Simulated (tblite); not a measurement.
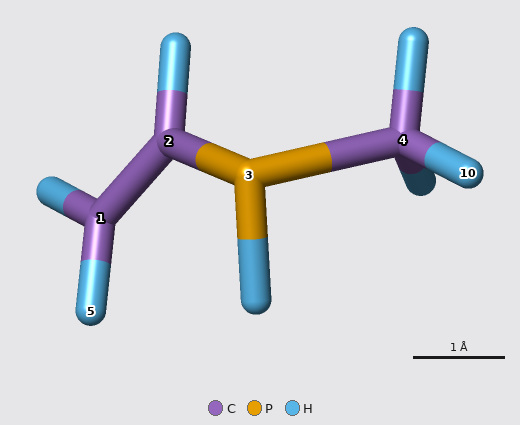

The input geometry (stick view, seen at a tilt; atoms are numbered from 1 in the order of the input). Bond lengths as drawn: C–C 1.32 Å, C–H 1.08 to 1.09 Å, C–P 1.82 to 1.86 Å and H–P 1.40 Å.

**Frequency calculation, with input and output: C3H7P**

- system: C3H7P
- method: GFN2-xTB harmonic vibrations, gas phase (tblite 0.8.0)

### The input
```
{"job": {"kind": "ir", "xc": "GFN2-xTB", "basis": "xTB"}, "charge": 0, "multiplicity": 1}
C      1.955553    -0.172288    -0.585193
C      0.949044    -0.339402     0.256685
P     -0.287646     0.923990     0.677219
C     -1.795171    -0.015336     0.135539
H      2.091765     0.748259    -1.130062
H      2.687530    -0.944364    -0.761923
H      0.845008    -1.263485     0.814855
H     -0.141081     1.658472    -0.506495
H     -1.653060    -0.463837    -0.845895
H     -2.641288     0.668300     0.108835
H     -2.005228    -0.797639     0.863871
```

The first line tells a small driver script what to run in tblite; the rest is the geometry in Å.

Machine: 1 CPU thread, shared host.

Launch command:
```bash
OMP_NUM_THREADS=1 python <driver script> task.json out
```

### What the program printed
```
mode    cm-1     km/mol
  1      71.5      1.10
  2     172.4      0.06
  3     218.6      0.18
  4     344.2      0.70
  5     546.1      3.30
  6     687.7      4.48
  7     729.6     25.23
  8     735.6      0.76
  9     844.8      3.82
 10     886.0      2.94
 11     899.1     29.13
 12     979.5     31.17
 13    1008.6     11.73
 14    1023.0      3.32
 15    1245.7     10.70
 16    1316.1      1.13
 17    1400.9      1.03
 18    1447.0      2.31
 19    1454.7      4.97
 20    1659.3      1.25
 21    2252.3    195.98
 22    3002.2      3.99
 23    3005.0      9.49
 24    3017.6      9.81
 25    3021.5     22.22
 26    3081.6     21.48
 27    3105.4     41.80
```

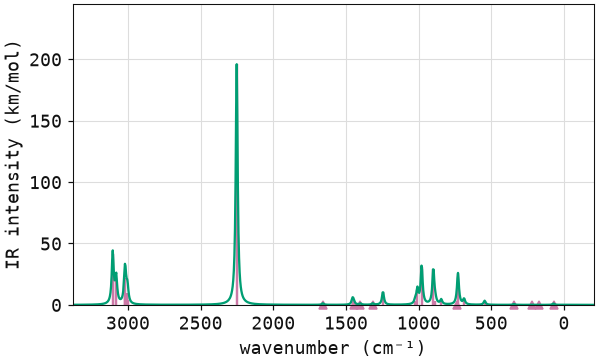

Harmonic infrared spectrum, unscaled: sticks (degenerate modes added up, dark ones marked on the axis) with a Lorentzian envelope of 16 cm⁻¹ full width, scaled to the tallest stick. 27 modes from 72 to 3105 cm⁻¹, none imaginary. The strongest line is at 2252 cm⁻¹ (196 km/mol).

### Results in brief

```json
{"quantity": "outcome", "value": "converged"}
{"quantity": "total energy", "value": "−338.9928 eV"}
{"quantity": "zero-point energy", "value": "54.5470 kcal/mol"}
{"quantity": "peak memory", "value": "0.17 GiB"}
```

Timing: the GFN2-xTB harmonic vibrations run behind this (11 atoms in its input) needed 0.18 s (wall time) on one thread of Arm Neoverse V1. The machine was shared, so the time is rough.
